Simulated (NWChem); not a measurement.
# C4H4O (furan) at 3 levels

Wanted: a comparison of 3 runs (SVWN5/def2-SVP, TPSS/def2-SVP, r2SCAN/def2-SVP) of C4H4O (furan). 

Program for the calculation: NWChem 7.3.0.

## (1) Starting point

C4H4O: 9 atoms, total charge 0, spin state singlet. SMILES: `c1ccoc1`. The coordinates come from a PBE0-D4/def2-TZVP relaxation.

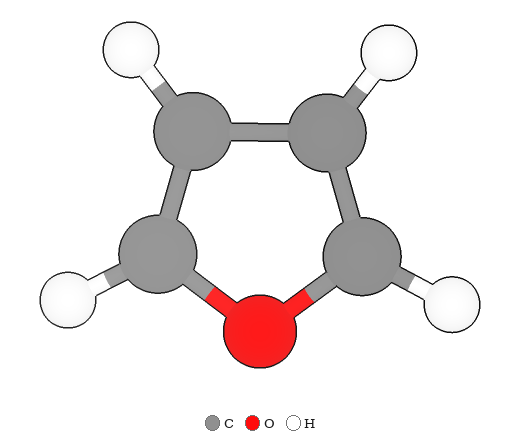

The structure, seen from a chosen angle (carbon grey, oxygen red, hydrogen white).

## (2) Energy and forces at SVWN5/def2-SVP (run 1)

Input file mol.nw:

```
start mol
title "C4H4O"
memory 2200 mb
charge 0

geometry units angstroms noautosym nocenter noautoz
   C      0.281100     0.977400    -0.084000
   C      0.817600    -0.248800    -0.579600
   C     -0.000500    -1.224800    -0.122600
   O     -1.001000    -0.697400     0.616400
   C     -0.817300     0.641100     0.630900
   H      0.663600     1.973100    -0.240900
   H      1.694300    -0.382300    -1.192800
   H     -0.006600    -2.296600    -0.230700
   H     -1.542600     1.212000     1.186300
end

basis spherical bse
   * library def2-SVP
end

dft
   xc slater vwn_5
   grid fine
   convergence energy 1e-08
   iterations 100
   mulliken
   noprint "final vectors analysis"
end

task dft gradient
```

On the command line:

```sh
$ nwchem mol.nw > mol.out
```

Log:

```text
Northwest Computational Chemistry Package (NWChem) 7.3.0
             --------------------------------------------------------

           Job information
           ---------------

    nwchem branch   = 7.3.0
    use scalapack   = T
    input           = mol.nw
    prefix          = mol.
    data base       = ./mol.db
    status          = startup
    nproc           =        1

           Memory information
           ------------------

    heap     =     72089600 doubles =      550.0 Mbytes
    stack    =     72089597 doubles =      550.0 Mbytes
    global   =    144179200 doubles =     1100.0 Mbytes (distinct from heap & stack)
    total    =    288358397 doubles =     2200.0 Mbytes
    verify   = yes
    hardfail = no

[... 122 lines left out ...]
  convergence criterion.
[... 19 lines left out ...]
          Convergence on gradient requested:  5.00D-04
[... 23 lines left out ...]
          total energy or number of iterations.
[... 55 lines left out ...]
   convergence    iter        energy       DeltaE   RMS-Dens  Diis-err    time
[... 17 lines left out ...]
    Exchange-Corr. energy =      -29.750192118950
[... 67 lines left out ...]
          Convergence on gradient requested:  5.00D-04
[... 23 lines left out ...]
          total energy or number of iterations.
[... 26 lines left out ...]
                         DFT ENERGY GRADIENTS

    atom               coordinates                        gradient
                 x          y          z           x          y          z
   1 C       0.531202   1.847018  -0.158737   -0.005133   0.009278   0.004563
   2 C       1.545040  -0.470164  -1.095285    0.003390  -0.010429  -0.003475
   3 C      -0.000945  -2.314536  -0.231680    0.010506  -0.005675  -0.007753
[... 5 lines of this table left out ...]
   9 H      -2.915091   2.290348   2.241782    0.009939  -0.007791  -0.007611

                 ----------------------------------------
                 |  Time  |  1-e(secs)   |  2-e(secs)   |
                 ----------------------------------------
                 |  CPU   |       0.01   |       2.67   |
                 ----------------------------------------
                 |  WALL  |       0.01   |       2.67   |
                 ----------------------------------------

 Task  times  cpu:       17.9s     wall:       17.9s
 Total times  cpu:       18.0s     wall:       18.0s
```

Run time: 19 s. Hardware: 1 thread of Intel Xeon Platinum 8259CL at 2.50GHz (Skylake/Cascade Lake), shared host; peak memory 0.12 GiB.

## (3) Energy and gradient at TPSS/def2-SVP (run 2)

Input file work.xyz:

```xyz
9
C4H4O TPSS
C      0.281100     0.977400    -0.084000
C      0.817600    -0.248800    -0.579600
C     -0.000500    -1.224800    -0.122600
O     -1.001000    -0.697400     0.616400
C     -0.817300     0.641100     0.630900
H      0.663600     1.973100    -0.240900
H      1.694300    -0.382300    -1.192800
H     -0.006600    -2.296600    -0.230700
H     -1.542600     1.212000     1.186300
```

Input file run.py:

```python
from ase.io import read
from ase.calculators.nwchem import NWChem

system = read('work.xyz')

calc = NWChem(
    label='work',
    theory='dft',
    memory='2200 mb',
    basis='def2-SVP',
    basispar='spherical bse',
    dft={'xc': 'xtpss03 ctpss03', 'mult': '1', 'grid': 'fine', 'convergence': 'energy 1e-08', 'iterations': '100', 'mulliken': None},
)
system.calc = calc

forces = system.get_forces()
print(f"energy = {system.get_potential_energy():.6f} eV")
print("forces (eV/A):")
for s, f in zip(system.symbols, forces):
    print(f"{s:2s} {f[0]:10.5f} {f[1]:10.5f} {f[2]:10.5f}")
print("dipole (e A):", system.get_dipole_moment().round(4))
```

On the command line:

```sh
$ export ASE_NWCHEM_COMMAND="nwchem PREFIX.nwi > PREFIX.nwo"
$ python run.py
```

Log:

```text
energy = -6255.875304 eV
forces (eV/A):
C     0.46522    0.27099   -0.29347
C     0.43781    0.34514   -0.25984
C    -0.09888   -0.58498    0.00525
O    -0.57402   -0.38937    0.34972
C    -0.44722    0.20805    0.33100
H     0.17463    0.41395   -0.07626
H     0.37178   -0.03867   -0.25788
H    -0.02031   -0.44249   -0.03265
H    -0.30900    0.21736    0.23412
dipole (e A): [ 0.0754  0.0517 -0.0462]
```

The calculator wrote work.nwi:

```
title "work"

permanent_dir work

scratch_dir work

start work

geometry units angstrom nocenter noautosym noautoz
  C  2.8110000000000002e-01 9.7740000000000005e-01 -8.4000000000000005e-02
  C  8.1759999999999999e-01 -2.4879999999999999e-01 -5.7960000000000000e-01
  C  -5.0000000000000001e-04 -1.2248000000000001e+00 -1.2260000000000000e-01
  O  -1.0009999999999999e+00 -6.9740000000000002e-01 6.1639999999999995e-01
  C  -8.1730000000000003e-01 6.4110000000000000e-01 6.3090000000000002e-01
  H  6.6359999999999997e-01 1.9731000000000001e+00 -2.4090000000000000e-01
  H  1.6942999999999999e+00 -3.8229999999999997e-01 -1.1928000000000001e+00
  H  -6.6000000000000000e-03 -2.2966000000000002e+00 -2.3069999999999999e-01
  H  -1.5426000000000000e+00 1.2120000000000000e+00 1.1862999999999999e+00
end

memory 2200 mb

basis spherical bse noprint
   * library def2-SVP
end

dft
  xc xtpss03 ctpss03
  mult 1
  grid fine
  convergence energy 1e-08
  iterations 100
  mulliken
end

task dft gradient
```

work.nwo:

```text
Northwest Computational Chemistry Package (NWChem) 7.3.0
             --------------------------------------------------------

           Job information
           ---------------

    nwchem branch   = 7.3.0
    use scalapack   = T
    input           = work.nwi
    prefix          = work.
    data base       = work/work.db
    status          = startup
    nproc           =        1

           Memory information
           ------------------

    heap     =     72089600 doubles =      550.0 Mbytes
    stack    =     72089597 doubles =      550.0 Mbytes
    global   =    144179200 doubles =     1100.0 Mbytes (distinct from heap & stack)
    total    =    288358397 doubles =     2200.0 Mbytes
    verify   = yes
    hardfail = no

[... 106 lines left out ...]
  convergence criterion.
[... 36 lines left out ...]
          Spatial weights used:  Erf1
[... 31 lines left out ...]
 Total energy =    -230.576773
[... 43 lines left out ...]
         Total DFT energy =     -229.899178913403
[... 3 lines left out ...]
 Nuclear repulsion energy =      161.791655612691
[... 703 lines left out ...]
          Convergence on gradient requested:  5.00D-04
[... 23 lines left out ...]
          total energy or number of iterations.
[... 26 lines left out ...]
                         DFT ENERGY GRADIENTS

    atom               coordinates                        gradient
                 x          y          z           x          y          z
   1 C       0.531202   1.847018  -0.158737   -0.009047  -0.005270   0.005707
   2 C       1.545040  -0.470164  -1.095285   -0.008514  -0.006712   0.005053
   3 C      -0.000945  -2.314536  -0.231680    0.001923   0.011376  -0.000102
[... 5 lines of this table left out ...]
   9 H      -2.915091   2.290348   2.241782    0.006009  -0.004227  -0.004553

                 ----------------------------------------
                 |  Time  |  1-e(secs)   |  2-e(secs)   |
                 ----------------------------------------
                 |  CPU   |       0.01   |       2.80   |
                 ----------------------------------------
                 |  WALL  |       0.01   |       2.80   |
                 ----------------------------------------

 Task  times  cpu:       38.2s     wall:       38.2s
 Total times  cpu:       38.3s     wall:       38.3s
```

Run time: 40 s. Hardware: 1 thread of Intel Xeon Platinum 8259CL at 2.50GHz (Skylake/Cascade Lake), shared host; peak memory 0.12 GiB.

## (4) Energy and forces at r2SCAN/def2-SVP (run 3)

Input file c4h4o.nw:

```
start c4h4o
title "C4H4O"
memory 2200 mb
charge 0

geometry noautosym nocenter noautoz
  C      0.281100     0.977400    -0.084000
  C      0.817600    -0.248800    -0.579600
  C     -0.000500    -1.224800    -0.122600
  O     -1.001000    -0.697400     0.616400
  C     -0.817300     0.641100     0.630900
  H      0.663600     1.973100    -0.240900
  H      1.694300    -0.382300    -1.192800
  H     -0.006600    -2.296600    -0.230700
  H     -1.542600     1.212000     1.186300
end

basis spherical bse
  * library def2-SVP
end

dft
  xc r2scan
  grid fine
  convergence energy 1e-08
  iterations 100
  mulliken
end

task dft gradient
```

On the command line:

```sh
$ nwchem c4h4o.nw > c4h4o.out
```

Log:

```text
Northwest Computational Chemistry Package (NWChem) 7.3.0
             --------------------------------------------------------

           Job information
           ---------------

    nwchem branch   = 7.3.0
    use scalapack   = T
    input           = c4h4o.nw
    prefix          = c4h4o.
    data base       = ./c4h4o.db
    status          = startup
    nproc           =        1

           Memory information
           ------------------

    heap     =     72089600 doubles =      550.0 Mbytes
    stack    =     72089597 doubles =      550.0 Mbytes
    global   =    144179200 doubles =     1100.0 Mbytes (distinct from heap & stack)
    total    =    288358397 doubles =     2200.0 Mbytes
    verify   = yes
    hardfail = no

[... 124 lines left out ...]
  convergence criterion.
[... 37 lines left out ...]
          Spatial weights used:  Erf1
[... 31 lines left out ...]
 Total energy =    -230.576773
[... 43 lines left out ...]
         Total DFT energy =     -229.722891973670
[... 3 lines left out ...]
 Nuclear repulsion energy =      161.791655612691
[... 703 lines left out ...]
          Convergence on gradient requested:  5.00D-04
[... 24 lines left out ...]
          total energy or number of iterations.
[... 26 lines left out ...]
                         DFT ENERGY GRADIENTS

    atom               coordinates                        gradient
                 x          y          z           x          y          z
   1 C       0.531202   1.847018  -0.158737   -0.007086  -0.002072   0.004707
   2 C       1.545040  -0.470164  -1.095285   -0.005308  -0.006370   0.002895
   3 C      -0.000945  -2.314536  -0.231680    0.004370   0.006795  -0.002253
[... 5 lines of this table left out ...]
   9 H      -2.915091   2.290348   2.241782    0.005411  -0.003785  -0.004099

                 ----------------------------------------
                 |  Time  |  1-e(secs)   |  2-e(secs)   |
                 ----------------------------------------
                 |  CPU   |       0.01   |       3.03   |
                 ----------------------------------------
                 |  WALL  |       0.01   |       3.03   |
                 ----------------------------------------

 Task  times  cpu:       39.2s     wall:       39.2s
 Total times  cpu:       39.2s     wall:       39.2s
```

Wall time 40 s (1 thread of Intel Xeon Platinum 8259CL at 2.50GHz (Skylake/Cascade Lake), shared host); peak memory 0.12 GiB.

## (5) All runs side by side

| run | level | energy (Eh) | dipole moment (D) | largest force (eV/Å) | wall time |
| --- | --- | --- | --- | --- | --- |
| 1 | SVWN5/def2-SVP | -227.906608 | 0.49 | 0.758 | 19 s |
| 2 | TPSS/def2-SVP | -229.899179 | 0.49 | 0.777 | 40 s |
| 3 | r2SCAN/def2-SVP | -229.722892 | 0.53 | 0.452 | 40 s |

## (6) Outcome

```
                       quantity          value
            run 3: total energy  -229.72289 Eh
           run 3: dipole moment         0.53 D
             run 3: HOMO energy       -5.79 eV
             run 3: LUMO energy       -0.36 eV
           run 3: HOMO–LUMO gap        5.43 eV
run 3: largest force on an atom     0.452 eV/Å
```

In words: The dipole moment runs from 0.49 D (TPSS/def2-SVP) to 0.53 D (r2SCAN/def2-SVP). Totals of different functionals can't be ranked against each other. All runs together took 98 s, the longest 40 s.
